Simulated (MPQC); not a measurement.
# GeH2 (SMILES [H][Ge][H]): a first try and a second

Aim: a geometry optimisation of GeH2 at MP2/pc-1 (hessian update BFGS).

The results are computed with MPQC 2.3.1.

3 further runs of the same task are left out: 1 that didn't finish, 2 set aside as unsound or not needed.

## (1) Starting point

The species is GeH2 (3 atoms), meant as a singlet with charge 0. As SMILES, `[H][Ge][H]`. All atoms were displaced at random from a relaxed shape. The run starts from this shape.

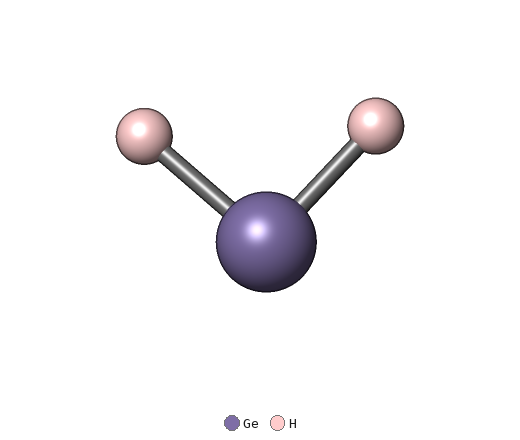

Viewed from a chosen angle; germanium purple, hydrogen pink.

## (2) First attempt

mol.in

```
% GeH2
molecule<Molecule>: (
    symmetry = c1
    unit = angstrom
    { atoms geometry } = {
        Ge [ 0.033272      -0.053378      -0.784036 ]
        H  [ 1.272746       0.002325       0.451950 ]
        H  [ -1.176457       0.097240       0.382023 ]
    }
)
basis<GaussianBasisSet>: (
    name = "pc-1"
    molecule = $:molecule
    basisdir = "."
    puream = yes
)
mpqc: (
    checkpoint = no
    savestate = no
    restart = no
    do_energy = yes
    do_gradient = no
    optimize = yes
    coor<CartMolecularCoor>: (
        molecule = $:molecule
    )
    mole<MBPT2>: (
        molecule = $:molecule
        basis = $:basis
        memory = 1000000000
        method = mp
        nfzc = 9
        coor = $..:coor
        reference<CLHF>: (
            molecule = $:molecule
            basis = $:basis
            total_charge = 0
            memory = 1000000000
            print_evals = yes
            maxiter = 66
            level_shift = 200.0
            guess_wavefunction<CLHF>: (
                molecule = $:molecule
                total_charge = 0
                memory = 1000000000
                value_accuracy = 1e-3
                basis<GaussianBasisSet>: (
                    name = "3-21G"
                    molecule = $:molecule
                )
            )
        )
    )
    opt<QNewtonOpt>: (
        function = $..:mole
        max_iterations = 40
        update<BFGSUpdate>: ()
        convergence<MolEnergyConvergence>: (
            cartesian = yes
            energy = $..:..:mole
        )
    )
)
```

The basis set pc-1 is read from a file made from the Basis Set Exchange's data (not shown).

On the command line:

```bash
$ mpqc mol.in > mol.out
```

What it wrote:

```text
MPQC: Massively Parallel Quantum Chemistry
                                   Version 2.3.1

  Using IntegralV3 by default for molecular integrals evaluation

      CLSCF::init: total charge = 0

      docc = [ 17 ]
      nbasis = 27

  CLSCF::init: total charge = 0

  docc = [ 17 ]
  nbasis = 37
  WARNING: two unbound groups of atoms
           consider using extra_bonds input

           adding bond between 1 and 3
           adding bond between 1 and 2

  IntCoorGen: generated 3 coordinates.
  Forming optimization coordinates:
    SymmMolecularCoor::form_variable_coordinates()
      expected 3 coordinates
      found 3 variable coordinates
      found 0 constant coordinates

  Molecular formula H2Ge

  MPQC options:
    matrixkit     = <ReplSCMatrixKit>
    restart       = no
    checkpoint    = no
    savestate     = no
    do_energy     = yes
    do_gradient   = no
    optimize      = yes
    write_pdb     = no
    print_mole    = yes
    print_timings = yes
  Using symmetric orthogonalization.
  n(basis):            37
  Maximum orthogonalization residual = 3.10195
  Minimum orthogonalization residual = 0.0291509
  Using symmetric orthogonalization.
  n(basis):            37
  Maximum orthogonalization residual = 3.10195
  Minimum orthogonalization residual = 0.0291509

[... 11 lines left out ...]
  nuclear repulsion energy =   19.9229982513
[... 7 lines left out ...]
      nuclear repulsion energy =   19.9229982513
[... 10 lines left out ...]
      iter     1 energy = -2062.8229275461 delta = 5.89226e-01
      iter     2 energy = -2066.1937341995 delta = 3.04073e-01
      iter     3 energy = -2066.4405158910 delta = 7.31986e-02
      iter     4 energy = -2066.4426901403 delta = 6.43801e-03
      iter     5 energy = -2066.4427633906 delta = 1.19094e-03
[... 4 lines left out ...]
      total scf energy = -2066.4427633906

      Projecting the guess density.

        The number of electrons in the guess density = 34
        The number of electrons in the projected density = 32.138

  Beginning iterations.  Basis is pc-1.
  iter     1 energy = -2076.2211745088 delta = 2.93788e-01
  iter     2 energy = -2076.2243864708 delta = 3.66509e-04
  iter     3 energy = -2076.2271077857 delta = 3.44188e-04
  iter     4 energy = -2076.2296648726 delta = 3.33517e-04
  iter     5 energy = -2076.2323054583 delta = 3.54709e-04
  iter     6 energy = -2076.2348600584 delta = 3.48108e-04
  iter     7 energy = -2076.2373510296 delta = 3.44565e-04
  iter     8 energy = -2076.2397756913 delta = 3.39472e-04
  iter     9 energy = -2076.2421352977 delta = 3.34914e-04
  iter    10 energy = -2076.2444365043 delta = 3.30099e-04
  [... 46 further iterations ...]
  iter    57 energy = -2076.3118469777 delta = 1.90218e-04
  iter    58 energy = -2076.3126768734 delta = 1.87411e-04
  iter    59 energy = -2076.3134894576 delta = 1.85343e-04
  iter    60 energy = -2076.3142862645 delta = 1.83386e-04
  iter    61 energy = -2076.3150684604 delta = 1.81494e-04
  iter    62 energy = -2076.3158319807 delta = 1.78960e-04
  iter    63 energy = -2076.3165788339 delta = 1.77063e-04
  iter    64 energy = -2076.3173118225 delta = 1.75071e-04
  iter    65 energy = -2076.3180299021 delta = 1.73041e-04
  iter    66 energy = -2076.3187340080 delta = 1.71176e-04

  A
        1 -405.15221    2.00000
        2  -52.10950    2.00000
        3  -46.20305    2.00000
[... 33 lines of this table left out ...]
       37    2.48956    0.00000

  HOMO is    17   A =  -0.343706
  LUMO is    18   A =  -0.002741

  total scf energy = -2076.3187340080
ERROR: SC EXCEPTION RAISED:
terminate called after throwing an instance of 'sc::ToleranceExceeded'
```

It took 34 s on 1 thread of Intel Xeon at 2.50GHz (Skylake/Cascade Lake), shared host.

## (3) What went wrong

No converged result was reached.

The fault: the convergence aids are set badly. To mend it: level shift default in place of 200.

## (4) The mended input

mol.in

```
molecule<Molecule>: (
  symmetry = c1
  unit = angstrom
  { atoms geometry } = {
    Ge [ 0.033272      -0.053378      -0.784036 ]
    H  [ 1.272746       0.002325       0.451950 ]
    H  [ -1.176457       0.097240       0.382023 ]
  }
)
basis<GaussianBasisSet>: (
  name = "pc-1"
  molecule = $:molecule
  basisdir = "."
  puream = yes
)
mpqc: (
  checkpoint = no
  savestate = no
  restart = no
  do_energy = yes
  do_gradient = no
  optimize = yes
  coor<CartMolecularCoor>: (
    molecule = $:molecule
  )
  mole<MBPT2>: (
    molecule = $:molecule
    basis = $:basis
    memory = 1000000000
    method = mp
    nfzc = 9
    coor = $..:coor
    reference<CLHF>: (
      molecule = $:molecule
      basis = $:basis
      total_charge = 0
      memory = 1000000000
      print_evals = yes
      maxiter = 100
      guess_wavefunction<CLHF>: (
        molecule = $:molecule
        total_charge = 0
        memory = 1000000000
        value_accuracy = 1e-3
        basis<GaussianBasisSet>: (
          name = "3-21G"
          molecule = $:molecule
        )
      )
    )
  )
  opt<QNewtonOpt>: (
    function = $..:mole
    max_iterations = 40
    update<BFGSUpdate>: ()
    convergence<MolEnergyConvergence>: (
      cartesian = yes
      energy = $..:..:mole
    )
  )
)
```

The basis set pc-1 is read from a file made from the Basis Set Exchange's data (not shown).

On the command line:

```bash
$ mpqc mol.in > mol.out
```

What it wrote:

```text
MPQC: Massively Parallel Quantum Chemistry
[...]
      CLSCF::init: total charge = 0
[...]
      nbasis = 27
[...]
  WARNING: two unbound groups of atoms
           consider using extra_bonds input
[...]
      iter     1 energy = -2062.8229275461 delta = 5.89226e-01
[...]
  MP2 correlation energy [au]:         -0.093173086471
  MP2 energy [au]:                   -2076.448193688989
[...]
    symmetry = c1
[...]
  MP2 correlation energy [au]:         -0.092887571194
  MP2 energy [au]:                   -2076.456756063936
[...]
  LUMO is    18   A =   0.005945
  total scf energy = -2076.3638691266
[...]
  MP2 correlation energy [au]:         -0.092886940593
  MP2 energy [au]:                   -2076.456756067169
[...]
  Value of the MolecularEnergy: -2076.4567560672
[...]
```

Run time: 2.1 min. Hardware: 1 thread of Intel Xeon at 2.50GHz (Skylake/Cascade Lake), shared host.

The path in brief:

| step | energy from the first frame kept (eV) | largest force (eV/Å) |
| --- | --- | --- |
| 0 | 0.0000 | 2.0455 |
| 1 | -0.2000 | 0.9231 |
| 2 | -0.2270 | 0.4079 |
| 3 | -0.2329 | 0.0576 |
| 4 | -0.2330 | 0.0084 |
| 5 | -0.2330 | 0.0008 |
| 6 | -0.2330 | 0.0002 |

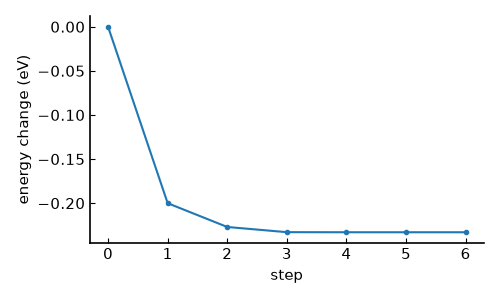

Energy along the run.

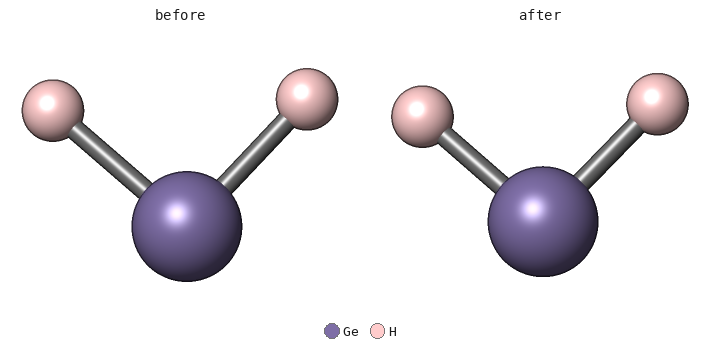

Before and after, at one scale.

After the run. Bond lengths: Ge1–H2 1.581 Å, Ge1–H3 1.581 Å. Angles: H2–Ge1–H3 91.6°.

## (5) Summary of results

Level: MP2/pc-1 (hessian update BFGS).

```
                                   quantity           value
                    total energy at the end  -2076.45676 Eh
        HOMO energy (Hartree–Fock orbitals)        -9.18 eV
        LUMO energy (Hartree–Fock orbitals)         0.16 eV
      HOMO–LUMO gap (Hartree–Fock orbitals)         9.34 eV
correlation energy (9 core orbitals frozen)       -92.9 mEh
```

In words: The optimisation took 6 steps and changed the energy by -0.233 eV.
